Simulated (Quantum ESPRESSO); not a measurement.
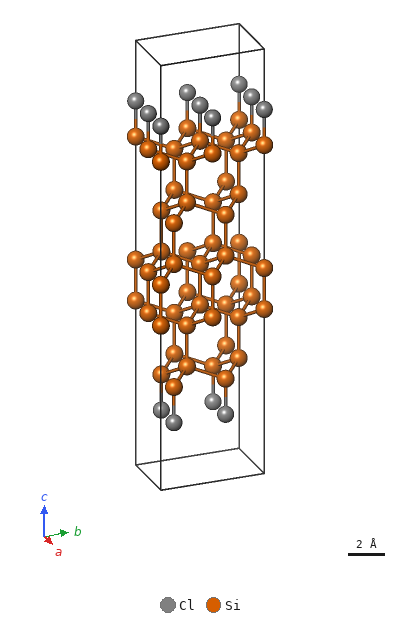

**Figure 1.** The structure as given in the input (ball-and-stick view of the 2 × 2 repeat of the cell, with the vacuum cut short, seen slightly off an axis).

Si₅Cl: geometry relaxation (part 1 of 2)

- system: Si₅Cl (slab, 12 atoms in the cell)
- method: Kohn-Sham DFT of a periodic cell, PBE, PseudoDojo 0.4.1 SR PBE standard, no spin polarisation (Quantum ESPRESSO 7.5)

## Output
```
This program is part of the open-source Quantum ESPRESSO suite
     for quantum simulation of materials; please cite
         "P. Giannozzi et al., J. Phys.:Condens. Matter 21 395502 (2009);
         "P. Giannozzi et al., J. Phys.:Condens. Matter 29 465901 (2017);
         "P. Giannozzi et al., J. Chem. Phys. 152 154105 (2020);
          URL
     in publications or presentations arising from this work. More details at

     Message from routine setup:
     using ibrav=0 with symmetry is DISCOURAGED, use correct ibrav instead

     K-points division:     npool     =       2
     Subspace diagonalization in iterative solution of the eigenvalue problem:
     a serial algorithm will be used

     --------------------
     sticks:   dense  smooth     PW     G-vecs:    dense   smooth      PW
     Min         423     423    126                79713    79713   12317
     Max         424     424    127                79752    79752   12324
     Sum         847     847    253               159465   159465   24641

     Using Slab Decomposition

     bravais-lattice index     =            0
     lattice parameter (alat)  =       7.3091  a.u.
     unit-cell volume          =    2670.2338 (a.u.)^3
     number of atoms/cell      =           12
     number of atomic types    =            2
     number of electrons       =        54.00
     number of Kohn-Sham states=           37
     kinetic-energy cutoff     =      58.0000  Ry
     charge density cutoff     =     232.0000  Ry
     scf convergence threshold =      2.4E-09
     mixing beta               =       0.5000
     number of iterations used =            8  plain     mixing
     energy convergence thresh.=      1.0E-05
     force convergence thresh. =      4.0E-04
     Exchange-correlation= PBE
                           (   1   4   3   4   0   0   0)
     nstep                     =           40

     celldm(1)=   7.309089  celldm(2)=   0.000000  celldm(3)=   0.000000
     celldm(4)=   0.000000  celldm(5)=   0.000000  celldm(6)=   0.000000

     crystal axes: (cart. coord. in units of alat)
               a(1) = (   1.000000   0.000000   0.000000 )
               a(2) = (  -0.500000   0.866025   0.000000 )
               a(3) = (   0.000000   0.000000   7.896395 )

     reciprocal axes: (cart. coord. in units 2 pi/alat)
               b(1) = (  1.000000  0.577350 -0.000000 )
               b(2) = (  0.000000  1.154701  0.000000 )
               b(3) = (  0.000000 -0.000000  0.126640 )

     PseudoPot. # 1 for Cl read from file:
     Cl.upf
     Pseudo is Norm-conserving + core correction, Zval =  7.0
     Generated using ONCVPSP code by D. R. Hamann
     Using radial grid of 1028 points,  6 beta functions with:
                l(1) =   0
                l(2) =   0
                l(3) =   1
                l(4) =   1
                l(5) =   2
                l(6) =   2

     PseudoPot. # 2 for Si read from file:
     Si.upf
     Pseudo is Norm-conserving + core correction, Zval =  4.0
     Generated using ONCVPSP code by D. R. Hamann
     Using radial grid of 1510 points,  6 beta functions with:
                l(1) =   0
                l(2) =   0
                l(3) =   1
                l(4) =   1
                l(5) =   2
                l(6) =   2

     atomic species   valence    mass     pseudopotential
     Cl                7.00    35.45000     Cl( 1.00)
     Si                4.00    28.08500     Si( 1.00)

     12 Sym. Ops., with inversion, found ( 6 have fractional translation)

   Cartesian axes

     site n.     atom                  positions (alat units)
         1        Cl     tau(   1) = (   0.0000000   0.0000000   6.2158550  )
         2        Si     tau(   2) = (   0.0000000   0.0000000   5.6832530  )
         3        Si     tau(   3) = (  -0.0000000   0.5773503   5.4791288  )
         4        Si     tau(   4) = (  -0.0000000   0.5773503   4.8667563  )
         5        Si     tau(   5) = (   0.5000000   0.2886751   4.6626322  )
         6        Si     tau(   6) = (   0.5000000   0.2886751   4.0502598  )
         7        Si     tau(   7) = (   0.0000000   0.0000000   3.8461356  )
         8        Si     tau(   8) = (   0.0000000   0.0000000   3.2337632  )
         9        Si     tau(   9) = (  -0.0000000   0.5773503   3.0296391  )
        10        Si     tau(  10) = (  -0.0000000   0.5773503   2.4172666  )
        11        Si     tau(  11) = (   0.5000000   0.2886751   2.2131425  )
        12        Cl     tau(  12) = (   0.5000000   0.2886751   1.6805404  )

     number of k points=    10  Gaussian smearing, width (Ry)=  0.0037
                       cart. coord. in units 2pi/alat
        k(    1) = (   0.0000000   0.0000000   0.0000000), wk =   0.0312500
        k(    2) = (   0.0000000   0.1443376   0.0000000), wk =   0.1875000
        k(    3) = (   0.0000000   0.2886751   0.0000000), wk =   0.1875000
        k(    4) = (   0.0000000   0.4330127   0.0000000), wk =   0.1875000
        k(    5) = (   0.0000000  -0.5773503   0.0000000), wk =   0.0937500
        k(    6) = (   0.1250000   0.2165064   0.0000000), wk =   0.1875000
        k(    7) = (   0.1250000   0.3608439   0.0000000), wk =   0.3750000
        k(    8) = (   0.1250000   0.5051815   0.0000000), wk =   0.3750000
        k(    9) = (   0.2500000   0.4330127   0.0000000), wk =   0.1875000
        k(   10) = (   0.2500000   0.5773503   0.0000000), wk =   0.1875000

     Dense  grid:   159465 G-vectors     FFT dimensions: (  36,  36, 288)

     Initial potential from superposition of free atoms

     starting charge      53.9939, renormalised to      54.0000

     negative rho (up, down):  2.925E-05 0.000E+00
     Starting wfcs are   48 randomized atomic wfcs

     Self-consistent Calculation

     iteration #  1     ecut=    58.00 Ry     beta= 0.50
     Davidson diagonalization with overlap
     ethr =  1.00E-02,  avg # of iterations =  4.7

     Threshold (ethr) on eigenvalues was too large:
     Diagonalizing with lowered threshold

     Davidson diagonalization with overlap
     ethr =  5.20E-04,  avg # of iterations =  3.7

     negative rho (up, down):  1.931E-06 0.000E+00

     total energy              =    -150.41429809 Ry
     estimated scf accuracy    <       0.30588725 Ry

     iteration #  2     ecut=    58.00 Ry     beta= 0.50
     Davidson diagonalization with overlap
     ethr =  5.66E-04,  avg # of iterations =  1.0

     total energy              =    -150.41306339 Ry
     estimated scf accuracy    <       0.05819358 Ry

     iteration #  3     ecut=    58.00 Ry     beta= 0.50
     Davidson diagonalization with overlap
     ethr =  1.08E-04,  avg # of iterations =  9.1

     total energy              =    -150.40268605 Ry
     estimated scf accuracy    <       0.12980985 Ry

     iteration #  4     ecut=    58.00 Ry     beta= 0.50
     Davidson diagonalization with overlap
     ethr =  1.08E-04,  avg # of iterations =  7.2

     total energy              =    -150.41965088 Ry
     estimated scf accuracy    <       0.00542758 Ry

     iteration #  5     ecut=    58.00 Ry     beta= 0.50
     Davidson diagonalization with overlap
     ethr =  1.01E-05,  avg # of iterations =  6.7

     total energy              =    -150.42023011 Ry
     estimated scf accuracy    <       0.00037977 Ry

     iteration #  6     ecut=    58.00 Ry     beta= 0.50
     Davidson diagonalization with overlap
     ethr =  7.03E-07,  avg # of iterations =  5.7

     total energy              =    -150.42030587 Ry
     estimated scf accuracy    <       0.00008517 Ry

     iteration #  7     ecut=    58.00 Ry     beta= 0.50
     Davidson diagonalization with overlap
     ethr =  1.58E-07,  avg # of iterations =  2.1

     total energy              =    -150.42032273 Ry
     estimated scf accuracy    <       0.00001211 Ry

     iteration #  8     ecut=    58.00 Ry     beta= 0.50
     Davidson diagonalization with overlap
     ethr =  2.24E-08,  avg # of iterations =  2.1

     total energy              =    -150.42032520 Ry
     estimated scf accuracy    <       0.00000099 Ry

     iteration #  9     ecut=    58.00 Ry     beta= 0.50
     Davidson diagonalization with overlap
     ethr =  1.82E-09,  avg # of iterations =  3.0

     total energy              =    -150.42032544 Ry
     estimated scf accuracy    <       0.00000008 Ry

     iteration # 10     ecut=    58.00 Ry     beta= 0.50
     Davidson diagonalization with overlap
     ethr =  1.43E-10,  avg # of iterations =  4.2

     total energy              =    -150.42032548 Ry
     estimated scf accuracy    <       0.00000004 Ry

[... 59 further cycles ...]
     iteration #  7     ecut=    58.00 Ry     beta= 0.50
     Davidson diagonalization with overlap
     ethr =  1.34E-13,  avg # of iterations =  4.0

     total energy              =    -150.42076917 Ry
     estimated scf accuracy    <          2.6E-11 Ry

     iteration #  8     ecut=    58.00 Ry     beta= 0.50
     Davidson diagonalization with overlap
     ethr =  1.00E-13,  avg # of iterations =  2.0

     End of self-consistent calculation

          k = 0.0000 0.0000 0.0000 ( 19909 PWs)   bands (ev):

   -14.3297 -14.3297 -10.3060  -9.9591  -9.4299  -8.8207  -8.3291  -5.2202
    -4.6157  -3.7777  -2.6158  -1.2039  -1.2039  -1.2039  -1.2039  -1.1593
     0.2896   0.2896   0.4022   0.5197   0.5197   0.8577   0.8577   1.2114
     1.2114   1.3856   1.3856   2.8724   3.0087   3.1844   3.5406   3.7699
     4.1598   4.1598   4.5299   4.6020   4.6020

          k = 0.0000 0.1443 0.0000 ( 19849 PWs)   bands (ev):

   -14.2976 -14.2976 -10.1290  -9.7858  -9.2615  -8.6551  -8.1578  -5.1578
    -4.5798  -3.7613  -2.6425  -1.6080  -1.5775  -1.2884  -1.2883  -1.2837
    -0.8881  -0.5331  -0.2263  -0.0883   0.1303   0.1967   0.2590   0.5952
     0.6219   0.9903   1.1806   3.3925   3.5586   3.5843   3.8374   4.0753
     4.2741   4.5239   4.6197   4.9263   4.9942

          k = 0.0000 0.2887 0.0000 ( 19867 PWs)   bands (ev):

   -14.2187 -14.2187  -9.6092  -9.2779  -8.7700  -8.1737  -7.6596  -5.1392
    -4.6311  -3.9414  -3.2091  -2.6618  -2.5359  -2.4112  -2.0593  -1.4937
    -1.4930  -1.4553  -1.4333  -1.0650  -0.6849  -0.4044  -0.3474   0.1083
     0.2855   0.5504   0.7398   2.7035   2.9491   3.2739   3.5897   3.9194
     4.3284   4.5554   4.8650   5.0999   5.3026

          k = 0.0000 0.4330 0.0000 ( 19932 PWs)   bands (ev):

   -14.1375 -14.1375  -8.8003  -8.4996  -8.0375  -7.4805  -6.9494  -5.6811
    -5.2651  -4.8938  -4.4571  -3.9058  -3.1701  -3.0449  -2.4346  -2.1717
    -1.9557  -1.6997  -1.6967  -1.1913  -1.1033  -0.7348  -0.7242  -0.2507
    -0.0702   0.2207   0.3917   2.2593   2.5738   3.0467   3.0611   3.3831
     3.5252   4.1155   4.5948   5.0402   5.1727

          k = 0.0000-0.5774 0.0000 ( 19928 PWs)   bands (ev):

   -14.1032 -14.1032  -8.0919  -7.9111  -7.6051  -7.1818  -6.6655  -6.1023
    -5.5776  -5.4072  -5.1439  -5.1397  -3.1712  -3.0983  -2.5575  -2.4214
    -1.7848  -1.7802  -1.6805  -1.4741  -1.2480  -0.8694  -0.8577  -0.3770
    -0.2192   0.1059   0.2683   2.2250   2.4974   2.6544   2.9533   3.0281
     3.4031   3.9020   4.5444   4.6296   5.1221

          k = 0.1250 0.2165 0.0000 ( 19853 PWs)   bands (ev):

   -14.2420 -14.2420  -9.7801  -9.4446  -8.9307  -8.3305  -7.8217  -5.1077
    -4.5769  -3.8218  -2.8877  -2.2048  -2.1967  -2.0192  -1.8382  -1.5600
    -1.4615  -1.4041  -0.9960  -0.9378  -0.5246  -0.5131  -0.0831   0.0805
     0.1806   0.3849   0.6675   3.6027   3.6712   4.0989   4.1169   4.3138
     4.6000   4.6275   4.9231   4.9273   5.1978

          k = 0.1250 0.3608 0.0000 ( 19915 PWs)   bands (ev):

   -14.1617 -14.1617  -9.1082  -8.7915  -8.3046  -7.7229  -7.1915  -5.3795
    -4.9194  -4.3899  -3.8680  -3.3130  -2.9415  -2.8690  -2.3463  -2.1030
    -2.0444  -1.8114  -1.6382  -1.4291  -1.1452  -0.9767  -0.8201  -0.4151
    -0.2441  -0.1486   0.3494   3.0670   3.6040   3.8451   4.0563   4.2160
     4.4010   4.7028   4.9120   5.0052   5.2121

          k = 0.1250 0.5052 0.0000 ( 19932 PWs)   bands (ev):

   -14.1036 -14.1036  -8.2315  -7.9796  -7.5978  -7.1268  -6.5983  -6.0454
    -5.5482  -5.3068  -5.0256  -4.5937  -3.1513  -3.0795  -2.5472  -2.4178
    -2.1410  -2.0580  -1.9077  -1.6979  -1.5553  -1.1810  -1.0274  -0.6527
    -0.4451  -0.3903   0.0408   2.7688   3.4022   3.5040   3.7092   3.9377
     4.1052   4.2773   4.5659   5.0284   5.0689

          k = 0.2500 0.4330 0.0000 ( 19981 PWs)   bands (ev):

   -14.1039 -14.1039  -8.3277  -8.0486  -7.6210  -7.0969  -6.5341  -5.9825
    -5.4887  -5.0669  -4.6756  -4.2855  -3.0650  -3.0219  -2.7242  -2.6988
    -2.4324  -2.2863  -2.2007  -1.7684  -1.7250  -1.5818  -1.1378  -0.9650
    -0.7655  -0.3680  -0.0492   3.2773   3.3271   3.9998   4.3877   4.5427
     5.1994   5.6721   5.6840   5.8303   5.9585

          k = 0.2500 0.5774 0.0000 ( 19967 PWs)   bands (ev):

   -14.0797 -14.0797  -7.5825  -7.4599  -7.2516  -6.9789  -6.3642  -6.3141
    -5.5698  -5.3128  -5.2282  -5.1753  -3.1627  -3.1332  -2.9826  -2.9302
    -2.6306  -2.4021  -2.2520  -2.1246  -2.0310  -1.3772  -1.3537  -0.9465
    -0.8893  -0.4181  -0.3705   3.0120   3.6364   3.6549   4.0164   4.8926
     4.9759   5.4604   5.5796   6.0002   6.1493

     the Fermi energy is     1.9507 ev

!    total energy              =    -150.42076917 Ry
     estimated scf accuracy    <          3.3E-12 Ry
     smearing contrib. (-TS)   =      -0.00000000 Ry
     internal energy E=F+TS    =    -150.42076917 Ry

     The total energy is F=E-TS. E is the sum of the following terms:
     one-electron contribution =    -814.65349527 Ry
     hartree contribution      =     423.13647564 Ry
     xc contribution           =     -48.73216706 Ry
     ewald contribution        =     289.82841752 Ry

     convergence has been achieved in   8 iterations

     Forces acting on atoms (cartesian axes, Ry/au):

     atom    1 type  1   force =     0.00000000   -0.00000000    0.00000812
     atom    2 type  2   force =     0.00000000   -0.00000000   -0.00018216
     atom    3 type  2   force =     0.00000000   -0.00000000   -0.00044945
     atom    4 type  2   force =    -0.00000000   -0.00000000   -0.00023016
     atom    5 type  2   force =     0.00000000    0.00000000    0.00012462
     atom    6 type  2   force =    -0.00000000    0.00000000    0.00008818
     atom    7 type  2   force =     0.00000000    0.00000000   -0.00008818
     atom    8 type  2   force =    -0.00000000   -0.00000000   -0.00012462
     atom    9 type  2   force =    -0.00000000   -0.00000000    0.00023016
     atom   10 type  2   force =     0.00000000    0.00000000    0.00044945
     atom   11 type  2   force =     0.00000000    0.00000000    0.00018216
     atom   12 type  1   force =     0.00000000    0.00000000   -0.00000812

     Total force =     0.000789     Total SCF correction =     0.000004
     Energy error            =      8.3E-07 Ry
     Gradient error          =      4.5E-04 Ry/Bohr

     number of scf cycles    =   8
     number of bfgs steps    =   7

     energy             old  =    -150.4207683381 Ry
     energy             new  =    -150.4207691667 Ry

     CASE: energy            _new < energy            _old

     new trust radius        =       0.0012424673 bohr
     new conv_thr            =            2.4E-11 Ry

ATOMIC_POSITIONS (crystal)
Cl              -0.0000000000       -0.0000000000        0.7872222165
Si              -0.0000000000       -0.0000000000        0.7192655313
Si               0.3333333300        0.6666666700        0.6940148447
Si               0.3333333300        0.6666666700        0.6163937682
Si               0.6666666700        0.3333333300        0.5904826288
Si               0.6666666700        0.3333333300        0.5129276501
Si               0.0000000000        0.0000000000        0.4870723499
Si               0.0000000000        0.0000000000        0.4095173712
Si               0.3333333300        0.6666666700        0.3836062318
Si               0.3333333300        0.6666666700        0.3059851553
Si               0.6666666700        0.3333333300        0.2807344687
Cl               0.6666666700        0.3333333300        0.2127777835

     NEW-OLD atomic charge density approx. for the potential

     negative rho (up, down):  1.090E-07 0.000E+00

     Self-consistent Calculation

     iteration #  1     ecut=    58.00 Ry     beta= 0.50
     Davidson diagonalization with overlap
     ethr =  1.00E-06,  avg # of iterations =  2.0

     Threshold (ethr) on eigenvalues was too large:
     Diagonalizing with lowered threshold

     Davidson diagonalization with overlap
     ethr =  2.16E-09,  avg # of iterations =  5.0

     negative rho (up, down):  3.615E-08 0.000E+00

     total energy              =    -150.42077018 Ry
     estimated scf accuracy    <       0.00000040 Ry

     iteration #  2     ecut=    58.00 Ry     beta= 0.50
     Davidson diagonalization with overlap
     ethr =  7.47E-10,  avg # of iterations =  2.7

     negative rho (up, down):  2.333E-08 0.000E+00

     total energy              =    -150.42077017 Ry
     estimated scf accuracy    <       0.00000057 Ry

     iteration #  3     ecut=    58.00 Ry     beta= 0.50
     Davidson diagonalization with overlap
     ethr =  7.47E-10,  avg # of iterations =  2.3

     negative rho (up, down):  1.142E-08 0.000E+00

     total energy              =    -150.42077025 Ry
     estimated scf accuracy    <       0.00000022 Ry

     iteration #  4     ecut=    58.00 Ry     beta= 0.50
     Davidson diagonalization with overlap
     ethr =  4.11E-10,  avg # of iterations =  2.0

     total energy              =    -150.42077028 Ry
     estimated scf accuracy    <       0.00000007 Ry

     iteration #  5     ecut=    58.00 Ry     beta= 0.50
     Davidson diagonalization with overlap
     ethr =  1.31E-10,  avg # of iterations =  2.0

     total energy              =    -150.42077029 Ry
     estimated scf accuracy    <          2.7E-09 Ry

     iteration #  6     ecut=    58.00 Ry     beta= 0.50
     Davidson diagonalization with overlap
     ethr =  4.93E-12,  avg # of iterations =  3.5

     total energy              =    -150.42077029 Ry
     estimated scf accuracy    <          2.8E-10 Ry

     iteration #  7     ecut=    58.00 Ry     beta= 0.50
     Davidson diagonalization with overlap
     ethr =  5.14E-13,  avg # of iterations =  2.2

     total energy              =    -150.42077029 Ry
     estimated scf accuracy    <          3.7E-11 Ry

     iteration #  8     ecut=    58.00 Ry     beta= 0.50
     Davidson diagonalization with overlap
     ethr =  1.00E-13,  avg # of iterations =  2.5

     End of self-consistent calculation

          k = 0.0000 0.0000 0.0000 ( 19909 PWs)   bands (ev):
```

The PBE relaxation behind this (12 atoms in its input) took 7.8 min on 4 MPI ranks of AMD EPYC 7R43 (Zen 3). The command was `OMP_NUM_THREADS=1 mpirun -n 4 pw.x -nk 2 -in pw.in > pw.out`. The host was shared with other jobs.
